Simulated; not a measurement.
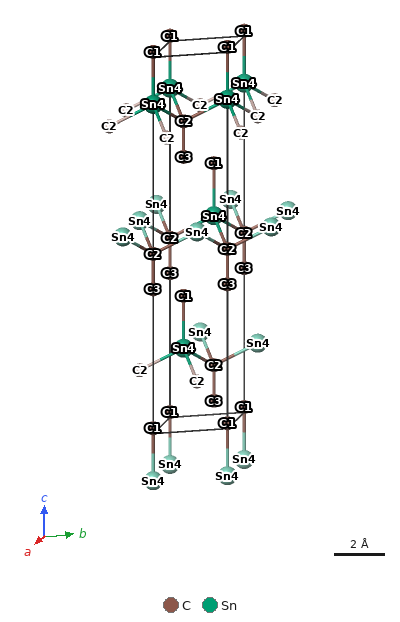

*The input geometry (ball-and-stick view of the cell 3 times as large as that of the calculation, set on its symmetry axes, seen slightly off an axis; neighbours outside the cell are drawn fainter; atoms are numbered from 1 in the order of the input).*

Single-point calculation, with input and output: SnC3

The run: single-point calculation of SnC3 (R3m, 4 atoms in the cell). Method and program: DFT, r2SCAN, plane waves, PAW, no spin polarisation.

The structure was built on a prototype by a generator. The geometry comes from this level: r2SCAN. It belongs to a series of runs on one base structure; here: scf.occupations = gaussian 0.05. Figures and captions count atoms from 1; the log counts them from 0 in places.

The program's output:
```
basis.fft_grid_basis auto: the FFT boxes are laid along the combinations [[1, 0, -1], [0, 1, -1], [0, 0, 1]] of the cell's own vectors, 3.134, 3.134 and 5.479 Å long. The dense box has 24×24×40 points. Along the cell's own vectors, as sized, it would have 40×40×40, 2.78 times as many. Of the 6 symmetry operations that the crystal satisfies within crystal.symmetry.tolerance (time reversal apart; of a slab, those that keep its plane) the dense box along the cell's own vectors carries 6, and the one as laid loses 4 of those. basis.fft_grid_basis: typed keeps the cell's own vectors: state it where this run's energies or levels are differenced outside the engine with another run's, or held beside a run that keeps those vectors.
scf.n_extra_bands = 5 over 13 filled bands (N_el = 26.0): the run solves 18 bands
Engine: dft, aarch64-unknown-linux-gnu
Pseudopotentials: kind: paw
Pseudopotential: C, paw, valence charge 4, recommended cutoff 500 eV (meta_gga), C.paw
Pseudopotential: Sn, paw, valence charge 14, recommended cutoff 500 eV (meta_gga), Sn.paw
Functional definition: r2SCAN
  parameter k0 = 0.174
  parameter k1 = 0.065
  parameter a1 = 4.9479
  exchange = r2scan_x(k0 = k0, k1 = k1, a1 = a1)
  correlation = r2scan_c
Crystal: 4 atoms, lattice volume = 43.985 Å³
Basis set: ecut = 500 eV, 1105 PW (Γ), FFT grids on a1−a3, a2−a3, a3, exchange–correlation on 96×96×160 points (64 copies of the dense FFT grid, shifted against one another)
Bands: 18, of which v1, the nominal top of the filled ones, is band 13 counted from 1 (12 counted from 0)
Symmetry: 6 space group operations
Space group: R3m (ITA 160), of the structure as read, at distance tolerance 3.5e-5 Å
k-points: 32 of 216 (time reversal used)
Non-local potential: C, projectors of the file, l = 0: 2, l = 1: 2, l = 2: 1
Non-local potential: Sn, projectors of the file, l = 0: 2, l = 1: 2, l = 2: 2, l = 3: 2
PAW form: soft (Blöchl's): semilocal exchange-correlation on the pseudo side does not see the compensation charge
PAW frozen core: C, regenerated for the run's functional (the file was generated under x = pbe(κ = 0.804, μ = 0.2195149727645171), c = pbe(β = 0.06672455060314922))
PAW frozen core: Sn, regenerated for the run's functional (the file was generated under x = pbe(κ = 0.804, μ = 0.2195149727645171), c = pbe(β = 0.06672455060314922))
PAW one-centre angular grid: C, 302 points (default); XC on 239 of its mesh's 2573 points in the sphere
PAW one-centre angular grid: Sn, 590 points (default); XC on 249 of its mesh's 2787 points in the sphere
Initial density: superposition of atomic densities (neutral atoms: chi_scale 0, normalization atom), corrected by the library's trained network
Initial wavefunctions: pseudopotential atomic-orbital guess
Functional: x = r2scan, c = r2scan; τ floored in thin density (d = 2e-4 eV/Å³)
SCF iter   1: F=—  HF=-6787.183598 eV  |F-HF|=—  |Δ(HF+E_count)|=         —  Δρ=1.56e-2  dr2=1.76e-1  dr2_τ=3.18e-1  ethr=1.77e-3  ⟨swp⟩=6.0  Hψ=3124  notcnv=0
preconditioner: auto → none  [insulator: Δε(μ)=0.267 eV  Ē_g=18.051 eV  σ=0.050 eV  W_gap=1.00  n_scr=16 (ndim 8)  ℏωp=28.5 eV  f_vac=0.000  D(μ)=0.00/eV (n_scr^D=0)  ε∞_Penn≈3.5]
SCF iter   2: F=—  HF=-6787.224338 eV  |F-HF|=—  |Δ(HF+E_count)|=   4.07e-2  Δρ=1.10e-2  dr2=1.04e-1  dr2_τ=8.62e-3  ethr=6.77e-4  ⟨swp⟩=3.9  Hψ=1433  notcnv=0  defer=30
SCF iter   3: F=—  HF=-6787.202401 eV  |F-HF|=—  |Δ(HF+E_count)|=   2.19e-2  Δρ=4.27e-3  dr2=4.52e-3  dr2_τ=2.70e-4  ethr=4.01e-4  ⟨swp⟩=2.1  Hψ=835  notcnv=0  defer=30
SCF iter   4: F=—  HF=-6787.202972 eV  |F-HF|=—  |Δ(HF+E_count)|=   5.71e-4  Δρ=1.67e-3  dr2=1.36e-3  dr2_τ=1.18e-4  ethr=1.74e-5  ⟨swp⟩=2.2  Hψ=887  notcnv=0  defer=29
SCF iter   5: F=—  HF=-6787.202786 eV  |F-HF|=—  |Δ(HF+E_count)|=   1.86e-4  Δρ=5.21e-4  dr2=1.47e-4  dr2_τ=4.95e-6  ethr=5.24e-6  ⟨swp⟩=2.1  Hψ=705  notcnv=0  defer=29
SCF iter   6: F=—  HF=-6787.202756 eV  |F-HF|=—  |Δ(HF+E_count)|=   2.97e-5  Δρ=1.64e-4  dr2=6.79e-6  dr2_τ=9.43e-7  ethr=5.65e-7  ⟨swp⟩=2.1  Hψ=809  notcnv=0  defer=29
SCF iter   7: F=—  HF=-6787.202756 eV  |F-HF|=—  |Δ(HF+E_count)|=   1.63e-7  Δρ=5.98e-5  dr2=1.05e-6  dr2_τ=1.44e-7  ethr=2.61e-8  ⟨swp⟩=2.6  Hψ=953  notcnv=0  defer=29
SCF iter   8: F=—  HF=-6787.202757 eV  |F-HF|=—  |Δ(HF+E_count)|=   2.45e-7  Δρ=3.04e-5  dr2=4.69e-7  dr2_τ=2.23e-8  ethr=4.05e-9  ⟨swp⟩=2.0  Hψ=801  notcnv=0  defer=29
SCF iter   9: F=-6787.202757 eV  HF=-6787.202757 eV  |F-HF|=2.24e-9  |Δ(HF+E_count)|=   5.46e-8  Δρ=7.92e-6  dr2=1.81e-8  dr2_τ=4.91e-10  ethr=3.85e-10  ⟨swp⟩=8.3  Hψ=2952  notcnv=0
SCF 1 converged in 9 iterations: F = -6787.202757 eV  dr2 = 1.81e-8
  greatest PAW one-centre occupation: 0.992 electrons in one spin orbital (limit 2), on the Sn atom at site 3 (counted from 0), in its partial waves of l = 2
```

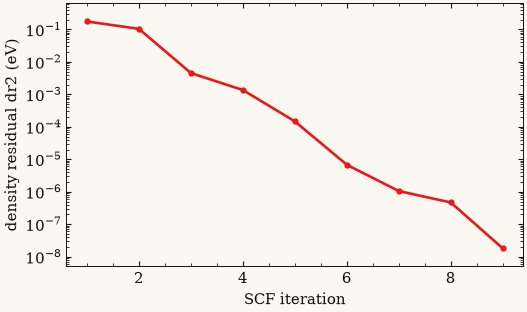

*Convergence of the self-consistent field: density residual dr2 against the SCF iteration.*

The residual falls at every step.

```
SCF converged after 9 iterations
Free energy (F): -6787.202757 eV
Harris-Foulkes:  -6787.202757 eV  (|F-HF|=2.24e-9)
Internal energy: -6787.202351 eV  (E = F + TS)
E sigma→0 (E₀):  -6787.202554 eV
Entropy (-TS):   -0.000406 eV (-0.101 meV/atom)
Fermi energy:    12.348436 eV
--- Per-component energies (eV) ---
  E_band       = -36.520840
  E_kinetic    = 447.106425
  E_local      = -1103.191901  (includes V_loc(G=0)·N_el)
  E_nonlocal   = 46.702549
  E_hartree    = 620.513484
  E_xc         = -513.121269
  E_vxc        = -295.578824  (∫ρ·V_xc dr)
  E_paw        = -4464.855902  (= ΣΔE_a)
  E_vpaw       = -389.251979  (= ΣTr[D̂ρ^β])
  E_aug_tail   = 0.000011  (compensation charges beyond the density's cutoff)
  E_vtau       = 16.667479  (kinetic-family band-sum trace: ∫τ·v_τ [+ j·A + Jᵃ·Aᵃ] dr)
  E_ewald      = -1821.016746
  E_core_change = 0.660999  (= ΣΔE_core)
  E_smearing   = -0.000406  (= −TS)
  E_closure    = 0.000000  (closes the sum)
  Σ components = -6787.202757   (vs F -6787.202757, Δ=0.00e0)
--- Forces (eV/Å), atoms counted from 1 ---
  atom   1  C      0.00000000    -0.00000000     0.00319250
  atom   2  C     -0.00000000     0.00000000     0.04131560
  atom   3  C      0.00000000     0.00000000    -0.03380796
  atom   4  Sn    -0.00000000     0.00000000    -0.01075329
  max |Σ_I F_I| component: 5.32e-5 eV/Å
--- Stress (GPa, compression-positive) ---
       -0.052147       0.000000       0.000000
        0.000000      -0.052147       0.000000
        0.000000       0.000000      -0.046708
  P = ⅓ Tr σ = -0.0503 GPa (-0.503 kbar)
--- Band table (eV; the first three rows and the last of 32) ---
  k-point 0: bands = ["-10.6673", "-10.6673", "-10.6608", "-10.3433", "-10.3433", "-6.2182", "-1.4404", "0.4453", "8.4654", "8.4654", "9.7424", "12.2787", "12.3588", "12.3588", "14.5331", "15.9909", "15.9909", "17.8917"]
  k-point 1: bands = ["-10.7354", "-10.5904", "-10.5776", "-10.3971", "-10.3501", "-5.7488", "-1.1110", "0.8530", "6.4802", "7.9907", "9.2743", "10.3741", "11.6560", "13.7771", "14.8700", "16.0215", "16.8616", "18.7933"]
  k-point 2: bands = ["-10.8497", "-10.5187", "-10.4698", "-10.4159", "-10.3260", "-4.4902", "-0.4057", "1.5872", "4.6201", "6.6270", "7.2469", "8.2509", "10.4873", "13.8045", "15.3891", "17.5445", "18.3290", "18.4366"]
  k-point 31: bands = ["-10.6676", "-10.6676", "-10.6523", "-10.3432", "-10.3432", "-5.7323", "-3.5039", "3.9924", "6.6292", "8.6246", "8.6246", "11.8097", "11.8097", "12.4883", "15.3587", "16.4775", "16.4775", "17.4683"]
```

This output came from the following input.

Input file:
```yaml
crystal:
  lattice:
    - [1.5669476268, 0.9046776341, 5.1713512521]
    - [-1.5669476268, 0.9046776341, 5.1713512521]
    - [0.0, -1.8093552682, 5.1713512521]
  atoms:
    - { symbol: C, position: [1.0142625339, 0.0142625339, 0.0142625339] }
    - { symbol: C, position: [0.4775486065, 0.4775486065, 0.4775486065] }
    - { symbol: C, position: [0.3833323659, 0.3833323659, 0.3833323659] }
    - { symbol: Sn, position: [0.8748564938, 0.8748564938, 0.8748564938] }
kpoints:
  mp_grid: { grid: [6, 6, 6] }
hamiltonian:
  xc: r2scan
scf:
  occupations: { method: gaussian, width: 0.05 }
  n_extra_bands: 5
output:
  forces: true
  stress: true
  eigenvalues: true
```

Command:
```bash
dft run input.yaml --threads 4 --pin off --max-ram 3686MiB --backend cpu --events-out ev --progress --plain --runs-dir out
```

Summary:

- outcome: converged
- space group (tolerance 0.01 Å): R3m (160)
- electrons treated: 26
- free energy: −6787.2028 eV
- Fermi energy: 12.348 eV
- band gap: none (metallic)
- pressure: −0.05 GPa
- largest force (length of the vector): 0.041 eV/Å
- hardware: 4 threads of Arm Neoverse N1, 60 GiB of memory available, shared host
- wall time: 3.8 s (CPU time 14 s)
- peak memory: 0.48 GiB

Notes:

Settings chosen away from the usual ones: scf.occupations = gaussian 0.05.
